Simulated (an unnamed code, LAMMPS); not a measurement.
# A ladder of settings on Al77Cu23 (at. %) with crystalline order left by the classical run (87 atoms), part 2 of 2

One fixed geometry of Al77Cu23 (at. %) with crystalline order left by the classical run (87 atoms) is solved on a ladder of settings. A setting counts as converged where the r.m.s. difference of forces stays under 1 % of the r.m.s. force.

unnamed code; Kohn-Sham DFT, PBE, PAW (set soft_2), plane waves.

The cell: 67 Al and 20 Cu. The quench rate of 30 K/ps far exceeds what a furnace or splat quench reaches. The network of bonds at the start is that of the classical potential that made the cell.

So far. Step 4 (Accuracy high): Forces differ from the reference by 0.004 meV/Å r.m.s., 0.0011 % of their size, well within a tolerance of 1 %.

## Step 5: Dispersion D3(BJ)

Semilocal functionals miss long-range dispersion, so a term for it is added. Such a term doesn't depend on the density, so the levels stay.

This step: Kohn-Sham DFT, PBE+D3(BJ), PAW (set soft_2), plane waves (unnamed code).

The input, input.yaml:

```yaml
crystal:
  lattice:
    - [11.15635, 0.0, 0.0]
    - [0.0, 11.15635, 0.0]
    - [0.0, 0.0, 11.15635]
  atoms:
    [... the 87 atom lines of step 3 ...]
kpoints:
  mp_grid: { grid: [2, 2, 2] }
hamiltonian:
  xc: pbe
  dispersion: d3bj
scf:
  occupations: { method: fermi_dirac, width: 0.1 }
output:
  forces: true
  stress: true
  populations: true
  dos:
    method: { smearing: { sigma: 0.1 } }
    de: 0.1
    projected: { site_lists: { Al: [Al], Cu: [Cu] } }
  eigenvalues: true
```

The run is started by

```console
> dft run input.yaml --threads 4 --pin off --max-ram 8192MiB --backend cpu --events-out ev --progress --plain --runs-dir out
```

Numbers of over 12 decimals in the logs are rounded to 6 here.

Log:

```text
[...]
Crystal: 87 atoms, lattice volume = 1388.566 Å³
Basis set: ecut = 420 eV, 27201 PW (Γ), exchange–correlation on 150×150×150 points (8 copies of the dense FFT grid, shifted against one another)
Bands: 378, of which v1, the nominal top of the filled ones, is band 291 counted from 1 (290 counted from 0)
Symmetry: 1 space group operations
[...]
k-points: 8
[...]
SCF iter   1: F=—  HF=-168542.598526 eV  |F-HF|=—  |Δ(HF+E_count)|=         —  Δρ=3.57e-3  dr2=2.31e-1  ethr=1.77e-3  ⟨swp⟩=6.4  Hψ=12539  notcnv=0  defer=160
[...]
SCF iter   8: F=—  HF=-168542.582463 eV  |F-HF|=—  |Δ(HF+E_count)|=   1.77e-7  Δρ=3.68e-6  dr2=2.21e-7  ethr=3.47e-10  ⟨swp⟩=2.0  Hψ=4910  notcnv=0  defer=181
SCF iter   9: F=-168542.582463 eV  HF=-168542.582463 eV  |F-HF|=8.59e-8  |Δ(HF+E_count)|=   1.54e-8  Δρ=2.40e-6  dr2=5.98e-8  ethr=1.72e-11  ⟨swp⟩=10.2  Hψ=12136  notcnv=0
SCF 1 converged in 9 iterations: F = -168542.582463 eV  dr2 = 5.98e-8
[...]
SCF converged after 9 iterations
Free energy (F): -168542.582463 eV
[...]
Internal energy: -168541.455187 eV  (E = F + TS)
E sigma→0 (E₀):  -168542.018825 eV
Entropy (-TS):   -1.127276 eV (-12.957 meV/atom)
Fermi energy:    9.144245 eV
[...]
Σ components = -168542.582463   (vs F -168542.582463, Δ=0.00e0)
--- Forces (eV/Å), atoms counted from 1 ---
  atom   1  Al    -0.75017997     0.21557798    -0.25263295
  atom   2  Al    -0.10792850     0.26813643     0.17979903
  atom   3  Al    -0.30668183    -0.26700772    -0.02136600
  atom   4  Al    -0.50631019    -0.26502625    -0.57783706
[...]
atom  87  Cu    -0.47724073    -0.20575768    -0.02120971
  max |Σ_I F_I| component: 9.41e-6 eV/Å
--- Stress (GPa, compression-positive) ---
       -4.467462       0.184045       0.306244
        0.184045      -4.662215      -0.104198
        0.306244      -0.104198      -3.468138
  P = ⅓ Tr σ = -4.1993 GPa (-41.993 kbar)
--- Band table (eV; the first three rows and the last of 8) ---
[...]
--- Löwdin populations: 87 sites ---
  site symbol       q [e]
     0     Al      3.1005
     1     Al      3.1110
     2     Al      3.1787
[...]
86     Cu     18.3437
  spilling = 0.008114 (of n_electrons = 581.000000)
```

Wall time 4.1 min (4 threads of Arm Neoverse V1, shared host); peak memory 6 GiB.

Forces differ from the reference by 3.6 meV/Å r.m.s., 1.0 % of their size; the pressure by -3.8 GPa.

## Step 6: Γ point alone

Dropping to Γ tests how far the cell itself samples the zone.

This step: Kohn-Sham DFT, PBE, PAW (set soft_2), plane waves (unnamed code).

input.yaml, the sections that differ from step 5:

```yaml
kpoints:
  mp_grid: { grid: [1, 1, 1] }
hamiltonian:
  xc: pbe
output:
  forces: true
  stress: true
  populations: intrinsic
  dos:
    method: { smearing: { sigma: 0.08 } }
    de: 0.1
    projected: { site_lists: { Al: [Al], Cu: [Cu] } }
  eigenvalues: true
# crystal, scf: as in step 5
```

Log:

```text
[...]
Crystal: 87 atoms, lattice volume = 1388.566 Å³
Basis set: ecut = 420 eV, 27201 PW (Γ), exchange–correlation on 150×150×150 points (8 copies of the dense FFT grid, shifted against one another)
Bands: 378, of which v1, the nominal top of the filled ones, is band 291 counted from 1 (290 counted from 0)
Symmetry: 1 space group operations
[...]
k-points: 1
[...]
SCF iter   1: F=—  HF=-168502.401131 eV  |F-HF|=—  |Δ(HF+E_count)|=         —  Δρ=4.96e-3  dr2=1.20e0  ethr=1.77e-3  ⟨swp⟩=6.0  Hψ=1574  notcnv=0  defer=19
[...]
SCF iter  10: F=-168502.227999 eV  HF=-168502.227999 eV  |F-HF|=3.94e-8  |Δ(HF+E_count)|=   4.12e-8  Δρ=1.52e-6  dr2=2.89e-8  ethr=1.72e-11  ⟨swp⟩=10.0  Hψ=1585  notcnv=0
SCF 1 converged in 10 iterations: F = -168502.227999 eV  dr2 = 2.89e-8
[...]
SCF converged after 10 iterations
Free energy (F): -168502.227999 eV
[...]
Internal energy: -168500.474997 eV  (E = F + TS)
E sigma→0 (E₀):  -168501.351498 eV
Entropy (-TS):   -1.753002 eV (-20.149 meV/atom)
Fermi energy:    9.339691 eV
[...]
--- Forces (eV/Å), atoms counted from 1 ---
  atom   1  Al    -0.69151828     0.01181498    -0.21603921
  atom   2  Al    -0.09180403     0.03580550     0.09418717
  atom   3  Al    -0.35606702    -0.27959572     0.08752631
  atom   4  Al    -0.46644372    -0.21484436    -0.54709632
  atom   5  Al     0.26848110     0.00320956     0.14945535
  atom   6  Al     0.11695115    -0.05317965    -0.10707108
  atom   7  Al     0.28159243     0.66711419     0.04529811
  atom   8  Al    -0.48282899     0.09928279    -0.05988301
  atom   9  Al    -0.06989862    -0.48721499    -0.20372805
  atom  10  Al     0.24083772    -0.02010863     0.32074404
  atom  11  Al     0.10459298     0.71128608    -0.28029990
  atom  12  Al    -0.35858513    -0.11333547    -0.29240625
  atom  13  Al    -0.30927897     0.36878381    -0.08657790
  atom  14  Al     0.07242263    -0.63861095     0.25640807
[...]
atom  86  Cu     0.28957401     0.41733146     0.26598349
  atom  87  Cu    -0.33155304    -0.18669571     0.05524349
  max |Σ_I F_I| component: 4.53e-6 eV/Å
--- Stress (GPa, compression-positive) ---
       -0.437918      -0.034701       0.201982
       -0.034701      -0.600912      -0.125865
        0.201982      -0.125865       0.875972
  P = ⅓ Tr σ = -0.0543 GPa (-0.543 kbar)
--- Band table (eV) ---
[...]
--- intrinsic populations: 87 sites ---
  site symbol       q [e]
     0     Al      3.1985
     1     Al      3.1737
     2     Al      3.2465
[...]
86     Cu     18.3949
  spilling = 0.000000 (of n_electrons = 581.000000)
```

The job ended after 24 s (4 threads; peak memory 1.7 GiB).

Forces differ from the reference by 126 meV/Å r.m.s., 37 % of their size, far over a tolerance of 1 %; the energy by +99 meV/atom and the pressure by +0.35 GPa. The setting is coarser than the default on purpose.

## Step 7: Another try, on a changed input

The input is spoilt on purpose; the run shows how that looks.

This step: Kohn-Sham DFT, PBE, PAW (set soft_2), localised support functions (medium) (unnamed code).

input.yaml, the sections that differ from step 6:

```yaml
kpoints:
  mp_grid: { grid: [2, 2, 2] }
scf:
  occupations: { method: fermi_dirac, width: 0.1 }
  eigensolver: { kind: { support_functions: { accuracy: medium, radius: 1.5 } } }
  max_iter: 50
output:
  forces: true
# crystal, hamiltonian: as in step 6
```

Log:

```text
Warning: scf.eigensolver.kind.support_functions: disabling space-group detection — the functions' gradient is summed over unrotated k-points, so no spatial operation reduces the k-mesh or symmetrises the density; time reversal is kept, so that k and −k are solved as one point where they differ and the mesh holds both, and exact exchange and, on two spinor components, a DFT+U term hold to it where the run has them: [...]
settings of this run that can trade accuracy for cost: scf.eigensolver.kind.support_functions [...]
Engine: dft, aarch64-unknown-linux-gnu
Pseudopotentials: kind: paw
Pseudopotential: Al, paw, valence charge 3, recommended cutoff 420 eV (normal), Al.paw
Pseudopotential: Cu, paw, valence charge 19, recommended cutoff 420 eV (normal), Cu.paw
[... 5 lines on functional and potentials left out ...]
Error: SCF: the radius of support functions is under 3.65 Å, the least for these sites at the functions' level (scf.eigensolver.kind.support_functions.accuracy). Use scf.eigensolver.kind: auto, or type scf.eigensolver.kind.support_functions.radius at least as long, [...]
```

Run time: 1.5 s. Hardware: 4 threads; peak memory 0.29 GiB.

The program refuses radii under 3.65 Å for these atoms at this level.

## Step 8: What each setting buys

Each row is set against the plane-wave reference (Kohn-Sham DFT, PBE, PAW (set soft_2), plane waves; r.m.s. force component 0.339 eV/Å). Energies are set beside the reference only for runs with its functional, potentials and electron count. Times are for 4 threads of Arm Neoverse V1, shared host. The reference's time includes ELF and grids, which some other runs skip.

```tsv
run	Δ force, r.m.s. (meV/Å)	share of r.m.s. force (%)	Δ energy (meV/atom)	Δ pressure (GPa)	cycles	time	host memory (GiB)
reference	-	-	-	-	9	4.3 min	6.0
accuracy high	0.004	0.0011	0	0	11	4.9 min	6.3
dispersion D3(BJ)	3.55	1.05	-	-3.80	9	4.1 min	6.0
Γ point alone	126	37.1	98.9	0.347	10	24 s	1.7
```

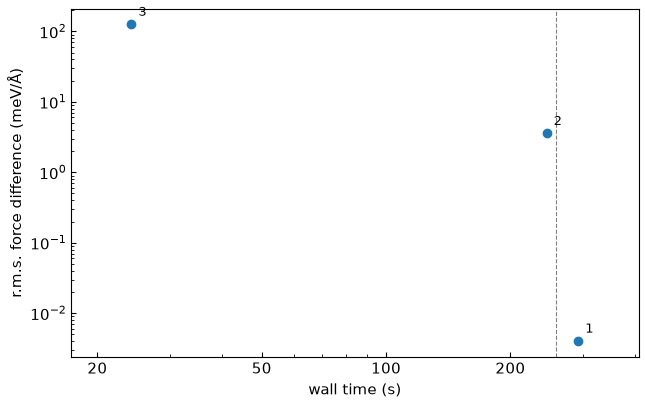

Force difference from the reference against wall time; the dashed line marks the reference's time. Points: 1 accuracy high; 2 dispersion D3(BJ); 3 Γ point alone.

## Step 9: What the reference run shows

The comparisons rest on this run, so its electronic structure is set out here.

Neighbours are counted within 3.52 Å (Al-Al), 3.52 Å (Al-Cu), 3.52 Å (Cu-Cu).

Length of the force by element and coordination:

```tsv
element	coordination	atoms	mean length of the force (eV/Å)	spread	least	most
Al	all	67	0.581	0.248	0.151	1.16
Al	11	2	0.398	0.039	0.359	0.437
Al	12	31	0.603	0.268	0.151	1.16
Al	13	30	0.592	0.221	0.283	1.13
Al	14	4	0.421	0.256	0.211	0.845
Cu	all	20	0.349	0.207	0.053	0.914
Cu	11	1	0.914	0	0.914	0.914
Cu	12	13	0.292	0.156	0.053	0.643
Cu	13	5	0.330	0.139	0.111	0.533
Cu	14	1	0.628	0	0.628	0.628
```

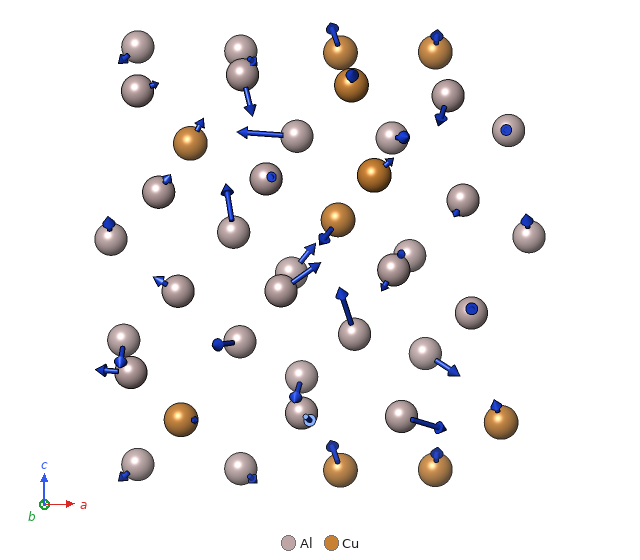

Forces as arrows; the longest in the cell is 1.16 eV/Å. Drawn is a slice 5 Å thick, seen along the normal of the ac plane.

States in the cell by windows of 1 eV, zero at the Fermi level; the larger projections on atomic orbitals stand beside the total:

```tsv
from (eV)	to (eV)	total	Al p	Cu d	Al s
-18	-11	0.0	0.0	0.0	0.0
-11	-10	4.8	1.4	0.0	2.7
-10	-9	11.9	5.6	0.0	5.1
-9	-8	12.8	7.0	0.1	4.7
-8	-7	18.7	10.9	0.5	6.3
-7	-6	20.2	11.7	1.2	6.2
-6	-5	30.4	16.2	4.4	8.3
-5	-4	49.5	16.9	24.5	6.1
-4	-3	142.9	20.0	117.2	3.7
-3	-2	61.7	18.7	36.6	4.8
-2	-1	31.9	15.5	6.6	7.5
-1	0	35.6	19.4	3.3	9.3
0	1	33.9	19.6	1.8	8.1
1	2	39.4	22.5	1.2	9.2
2	3	36.5	20.2	0.8	8.2
```

The stored curve holds about 421 of the 581 electrons; the rest, give or take the few that broadening carries across the Fermi level, lie in deeper levels below its range.

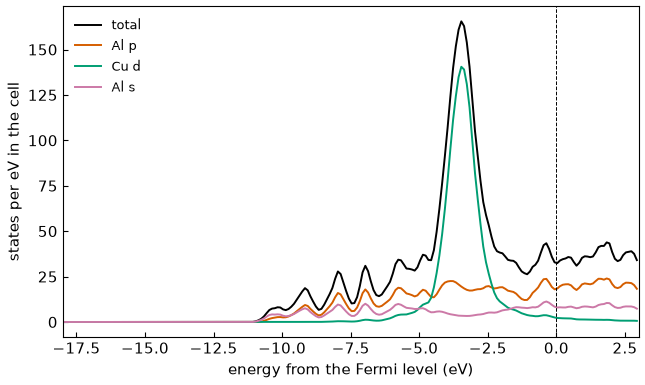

Total and projected density of states, with the broadening of the input.

The levels nearest the highest filled one (over half full), pooled over k-points and spins:

```tsv
level less the highest filled one (eV)	occupation
-0.0237	1.20
-0.0227	1.20
-0.021	1.19
-0.0131	1.15
-0.0114	1.14
0	1.08
0.0356	0.907
0.0419	0.876
0.0449	0.861
0.0532	0.821
0.0597	0.79
0.0658	0.761
```

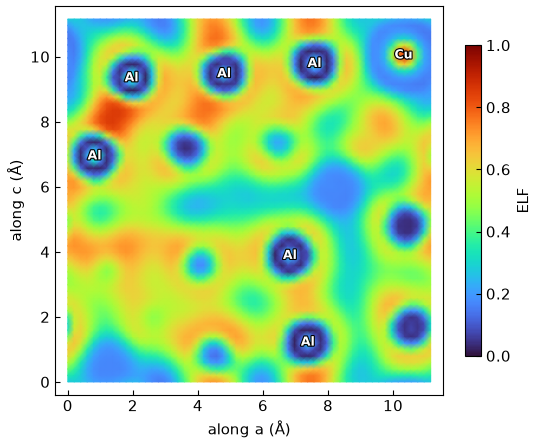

ELF in the ac plane at fractional y = 0.318, with atoms of Al and Cu within 0.2 Å of it. It is the smooth field of the valence electrons, not physical close to the nuclei.

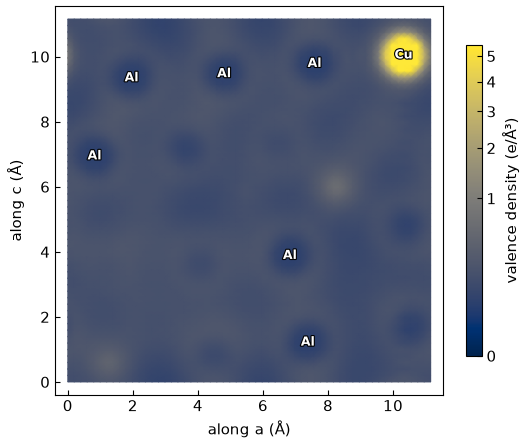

Valence density in the ac plane at fractional y = 0.318, with atoms of Al and Cu within 0.2 Å of it. It is the smooth field of the valence electrons, not physical close to the nuclei. The colour scale is stretched toward low values.

Within 0.4 eV of the Fermi level the largest share is Al p (60 % of the projected weight).

## Step 10: Distances and neighbours

Bonds and neighbours are counted at the geometry of the runs.

Density 3.68 g/cm³, 15.96 Å³ an atom.

Pair distribution functions g(r), in bins of 0.2 Å:

```tsv
r (Å)	total	Al-Al	Al-Cu	Cu-Cu
2.30	0.03	0.00	0.00	0.49
2.50	0.78	0.37	1.32	1.74
2.70	4.13	3.83	4.97	1.92
2.90	2.92	3.02	3.00	1.35
3.10	1.09	1.31	0.90	0.00
3.30	0.59	0.64	0.53	0.52
3.50	0.35	0.32	0.41	0.24
3.70	0.33	0.32	0.37	0.19
3.90	0.51	0.50	0.54	0.37
4.10	0.52	0.51	0.44	1.14
4.30	0.66	0.68	0.58	1.02
4.50	1.08	1.09	0.99	1.50
4.70	1.31	1.39	0.99	2.61
4.90	1.54	1.50	1.67	1.27
5.10	1.35	1.35	1.43	0.95
5.30	1.54	1.52	1.61	1.29
5.50	1.23	1.29	1.14	1.01
```

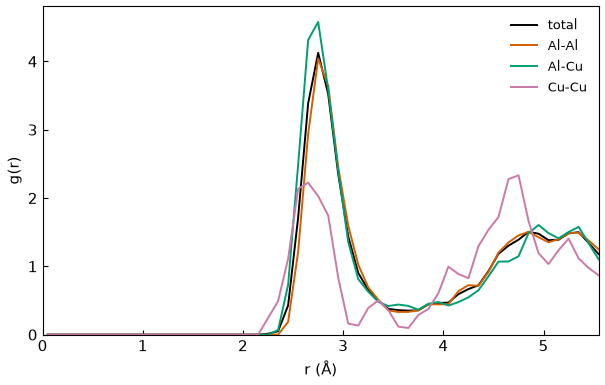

Pair distribution functions, lightly smoothed.

Neighbours by pair of elements; one cutoff, the widest of the pairs' first minima of g(r), serves all pairs of this metal:

```tsv
pair A-B	cutoff (Å)	bonds	mean length (Å)	spread (Å)	shortest (Å)	B about A	A about B
Al-Al	3.52	314	2.89	0.217	2.52	9.37	9.37
Al-Cu	3.52	212	2.85	0.227	2.47	3.16	10.6
Cu-Cu	3.52	17	2.79	0.295	2.39	1.7	1.7
```

How many atoms have how many bonded neighbours:

```tsv
element	mean	11	12	13	14
Al	12.5	2	31	30	4
Cu	12.3	1	13	5	1
```

With the cutoffs above, 46 % of Al atoms have 12 and 65 % of Cu atoms have 12 bonded neighbours.

A closer look about Al61, which bears the longest force: 13 atoms, nearest first, numbered in the order of the input, with positions taken from that point.

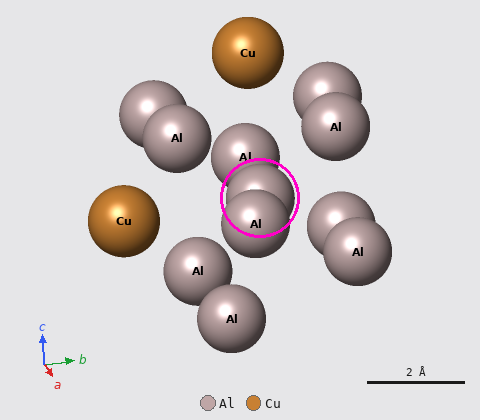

The atoms of the table, within 3.2 Å (arrows a, b, c point along x, y, z); some may hide others; the central atom is ringed.

```tsv
atom	x	y	z	distance (Å)	bonds	Fx	Fy	Fz (eV/Å)
Al61	0.00	0.00	0.00	0.00	12	-0.33	-0.59	0.95
Al48	1.18	-0.98	-2.12	2.62	13	0.89	0.60	-0.31
Al34	2.00	1.57	-0.66	2.62	13	0.57	-0.35	-0.35
Al26	-1.27	1.98	-1.30	2.69	12	-0.19	-0.78	-0.40
Al7	-1.49	-1.05	-2.01	2.71	13	0.23	0.59	-0.22
Al54	1.56	1.31	1.98	2.84	14	-0.13	-0.18	0.04
Al41	0.91	-1.92	1.88	2.84	13	-0.14	0.02	-0.25
Al10	-1.55	1.86	1.48	2.84	12	0.39	-0.01	0.48
Cu72	-0.29	-2.84	-0.26	2.87	13	-0.03	-0.08	-0.25
Al22	-2.08	-1.72	1.32	3.01	13	0.70	0.02	0.49
Al55	-3.03	0.40	-0.22	3.07	12	-0.55	-0.75	0.00
Cu79	-0.44	-0.04	3.06	3.09	12	-0.27	0.39	-0.44
Al60	3.06	-0.81	0.62	3.23	13	0.04	0.42	0.05
```

The column of bonds counts only the pairs Al-Al within 3.52 Å, Al-Cu within 3.52 Å, Cu-Cu within 3.52 Å; other neighbours, such as metal atoms beside each other in a compound, aren't counted, and periodic images can show an atom twice.

## Step 11: Outcome

| Property | Result |
| --- | --- |
| free energy per atom | -1936.9061 eV/atom |
| pressure | -0.4012 GPa |
| r.m.s. force component | 0.3394 eV/Å |
| wall time of the 4 DFT runs | 14 min |

What this shows: Tightening the reference moves its forces by 0.0011 % with the preset high at the same cutoff, within the tolerance. No finished run tests a higher cutoff or a denser k-mesh on its own, so convergence there is open, and in a cell without a clear gap sampling can be the largest error. Of the other numerical variants, Γ point alone (37 %) lies over 1 %. The change to dispersion D3(BJ) moves the forces by 3.6 meV/Å r.m.s. (1.0 %).

113 levels are partly filled, by over 2 % (on the run's k-points), as in a metal. With the cutoffs above, 46 % of Al atoms have 12 and 65 % of Cu atoms have 12 bonded neighbours.

Caveats: The force components of 0.34 eV/Å r.m.s. hold both thermal displacement and the mismatch between the potential that made the cell and DFT. The pressure of a single frame lacks the kinetic term.

[Logs are printed without paths, hosts, clocks, repeated set-up lines and the standing remarks that a program may print on its own settings, such as how far it seeks lower states.]

[Hosts, paths, dates, database ids (printed as entryN), source tags and the programs' standing remarks are cut or masked in the printed files.]
